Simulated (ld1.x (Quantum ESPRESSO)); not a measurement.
**Pseudopotential generation for Te: TM, LDA (PW92)**

Do these settings give a usable potential? It is generated, then checked for transferability, scattering, ghosts and hardness.

Method: ld1.x (Quantum ESPRESSO) 7.5, LDA (PW92), scalar-relativistic.

### Step 1. The atom and the settings

The settings as typed:

```json
{
  "element": "tellurium (Te, Z = 52)",
  "type": "norm-conserving Troullier–Martins (Kleinman–Bylander form)",
  "frozen core": "[Kr] 4d10",
  "valence charge": "6",
  "reference configuration": "5s2 5p4",
  "partial waves": "5s (bound): rc 1.60 bohr; 5p (bound): rc 1.55 bohr; 5d channel at 0.2 Ry: rc 1.45 bohr",
  "local potential": "the d channel",
  "core correction": "not asked for"
}
```

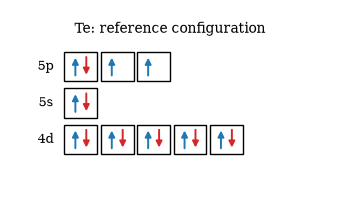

The outer shells as boxes. The arrows follow Hund's rule for the drawing; the calculation itself is spin-unpolarised.

The nodes and maxima of the atom's own shells, from an earlier all-electron run, set the scale for the radii.

All-electron outer shells of the reference configuration (LDA (PW92), scalar-relativistic, ld1.x):

| shell | level (eV) | outermost node (bohr) | outermost maximum (bohr) |
| --- | --- | --- | --- |
| 4p | -114.20 | 0.38 | 0.74 |
| 4d | -41.70 | 0.36 | 0.81 |
| 5s | -15.36 | 0.91 | 1.77 |
| 5p | -6.11 | 1.00 | 2.17 |

### Step 2. Generating the potential

Te.in reads:

```
 &input
   title='Te', zed=52., rel=1, dft='PW', iswitch=3,
   config='[Kr] 4d10 5s2 5p4 5d-2',
   nld=3, rlderiv=1.75, eminld=-3.0, emaxld=5.0, deld=0.02
 /
 &inputp
   pseudotype=2, tm=.true., lloc=2,
   nlcc=.false.,
   file_pseudopw='Te.UPF', file_wfcaegen='ae.wfc', file_wfcncgen='nc.wfc', file_beta='beta', file_chi='chi'
 /
3
5S  1  0   2.00   0.00  1.60  1.60  0.0
5P  2  1   4.00   0.00  1.55  1.55  0.0
5D  3  2  -2.00   0.20  1.45  1.45  0.0
 &test
   configts(1)='5s2 5p4'
 /
```

The run is started by

```console
$ ld1.x < Te.in > Te.out
```

What the program wrote to Te.out (without the banner and most projector matrices):

```text
     Program LD1 v.7.5
     --------------------------- All-electron run ----------------------------

     Te
     scalar relativistic calculation

     atomic number is 52.00
     dft =PW   lsd =0 sic =0 latt =0  beta=0.20 tr2=1.0E-14
     Exchange-correlation= PW
                           (   1   4   0   0   0   0   0)
     mesh =1245 r(mesh) =  99.36066 a.u. xmin = -7.00 dx = 0.01250
     1 Ry =  13.60569312 eV, c = 137.03599908

     n l     nl                  e(Ry)          e(Ha)          e(eV)
     1 0     1S 1( 2.00)     -2322.0749     -1161.0374    -31593.4379
     2 0     2S 1( 2.00)      -356.1607      -178.0804     -4845.8134
     2 1     2P 1( 6.00)      -319.9065      -159.9533     -4352.5498
     3 0     3S 1( 2.00)       -70.8393       -35.4197      -963.8184
     3 1     3P 1( 6.00)       -59.0535       -29.5268      -803.4642
     4 0     4S 1( 2.00)       -12.0534        -6.0267      -163.9953
     4 1     4P 1( 6.00)        -8.3933        -4.1967      -114.1969
     3 2     3D 1(10.00)       -41.1810       -20.5905      -560.2962
     4 2     4D 1(10.00)        -3.0649        -1.5325       -41.7006
     5 0     5S 1( 2.00)        -1.1288        -0.5644       -15.3576
     5 1     5P 1( 4.00)        -0.4492        -0.2246        -6.1111

     final scf error:  9.6E-15 reached in  36 iterations

     Etot =  -13577.696645 Ry,   -6788.848323 Ha, -184733.973871 eV

     Ekin =   14222.642565 Ry,    7111.321283 Ha,  193508.910144 eV
     Encl =  -32856.295653 Ry,  -16428.147827 Ha, -447032.675818 eV
     Eh   =    5395.634599 Ry,    2697.817299 Ha,   73411.348555 eV
     Exc  =    -339.678156 Ry,    -169.839078 Ha,   -4621.556751 eV

     normalization and overlap integrals

     s(1S/1S) =  1.000000  <r> =   0.0278  <r2> =    0.0010  r(max) =   0.0181
     s(2S/2S) =  1.000000  <r> =   0.1200  <r2> =    0.0170  r(max) =   0.1014
     s(2P/2P) =  1.000000  <r> =   0.1048  <r2> =    0.0134  r(max) =   0.0810
     s(3S/3S) =  1.000000  <r> =   0.3226  <r2> =    0.1190  r(max) =   0.2934
     s(3P/3P) =  1.000000  <r> =   0.3206  <r2> =    0.1192  r(max) =   0.2861
     s(4S/4S) =  1.000000  <r> =   0.7647  <r2> =    0.6613  r(max) =   0.7038
     s(4P/4P) =  1.000000  <r> =   0.8213  <r2> =    0.7700  r(max) =   0.7399
     s(3D/3D) =  1.000000  <r> =   0.2970  <r2> =    0.1045  r(max) =   0.2372
     s(4D/4D) =  1.000000  <r> =   0.9732  <r2> =    1.1146  r(max) =   0.8076
     s(5S/5S) =  1.000000  <r> =   2.0760  <r2> =    4.9007  r(max) =   1.7749
     s(5P/5P) =  1.000000  <r> =   2.6628  <r2> =    8.2316  r(max) =   2.1679

     ------------------------ End of All-electron run ------------------------

     --------------------- Generating NC pseudopotential ---------------------

      Generating local pot.: lloc=2, matching radius rcloc =   1.4500

      Wfc   5S  rcut= 1.606  Using Troullier-Martins method

      Wfc   5P  rcut= 1.566  Using Troullier-Martins method

     ------------------- End of pseudopotential generation -------------------

     [... the all-electron block is printed once more ...]


     Computing logarithmic derivative in   1.74199
     Computing logarithmic derivative in   1.74199
     Computing the partial wave expansion
     R is outside the sphere for l=    0 j= 0.00
     R is outside the sphere for l=    1 j= 0.00
       no projector for channel:   2

     ---------------------- Testing the pseudopotential ----------------------

     Te
     scalar relativistic calculation

     atomic number is 52.00   valence charge is  6.00
     dft =PW   lsd =0 sic =0 latt =0  beta=0.20 tr2=1.0E-14
     mesh =1245 r(mesh) =  99.36066 xmin = -7.00 dx = 0.01250

     n l     nl             e AE (Ry)        e PS (Ry)    De AE-PS (Ry)
     1 0     5S   1( 2.00)       -1.12876       -1.12877        0.00000
     2 1     5P   1( 4.00)       -0.44916       -0.44915       -0.00001

     eps = 2.8E-15  iter =  4

     Etot =  -13577.696645 Ry,   -6788.848323 Ha, -184733.973871 eV
     Etotps =   -16.240444 Ry,      -8.120222 Ha,    -220.962500 eV

     Ekin =       5.123748 Ry,       2.561874 Ha,      69.712138 eV
     Encl =      51.210023 Ry,      25.605012 Ha,     696.747859 eV
     Ehrt =      13.187436 Ry,       6.593718 Ha,     179.424209 eV
     Ecxc =      -3.291488 Ry,      -1.645744 Ha,     -44.782982 eV
     Epseu=     -82.470163 Ry,     -41.235081 Ha,   -1122.063724 eV

     ---------------------- End of pseudopotential test ----------------------
```

Run time: 1.5 s. Hardware: 1 thread of Neoverse-V2, shared host. (Generation and the later configuration tests together.)

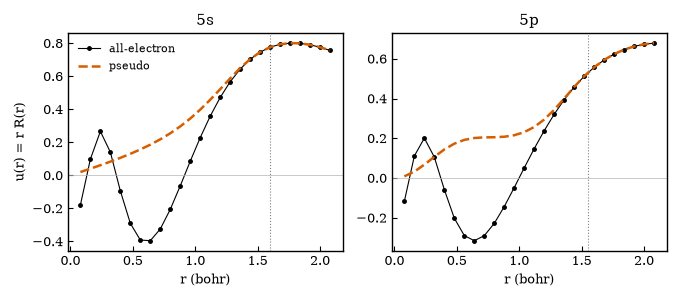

Bound waves of the atom and their pseudo partners (5s, 5p), with the matching radii dotted. The curves join 26 sampled radii, too few to resolve the innermost nodes.

(Part 1 of 2 ends here.)
